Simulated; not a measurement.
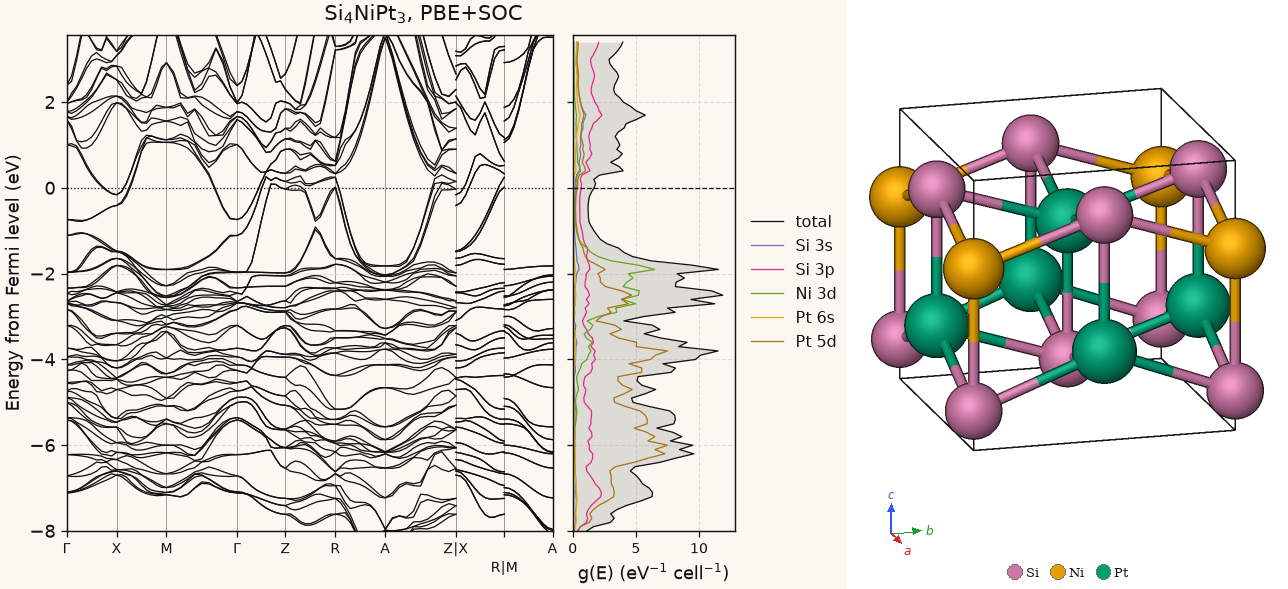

Band structure and density of states, beside the structure. Energies are counted from the Fermi level. The partial curves are projected on Löwdin-orthogonalised atomic shells.

The material is Si₄NiPt₃, space group P4mm (No. 99), 8 atoms in the cell.

Computed with an electronic-structure code: DFT PBE, spin-orbit coupling, plane waves, PAW, 8×8×8 k mesh, Gaussian smearing of 0.1 eV.

Does this material conduct, going by its bands?

Answer. A metal: bands cross the Fermi level along this path.

What is the density of states at the Fermi level?

Answer. The density of states at the Fermi level is about 1.6 per eV and cell (mean within 0.25 eV), or 0.2 per atom.

Which states dominate at the Fermi level?

Answer. By projected weight, the states within 0.3 eV of the Fermi level are Si 3p (40 %), Pt 5d (20 %), Ni 3d (20 %) and Si 3s (15 %).

The structure is an invented one, so it need not be a known or stable phase.

Run time: the PBE single point with spin-orbit coupling behind this (8 atoms in its input) needed 2.4 min (wall time) on 4 threads of Intel Xeon Platinum 8175M (Skylake/Cascade Lake), with a peak memory of 2.3 GiB. The host was shared with other jobs. The program was a development build.
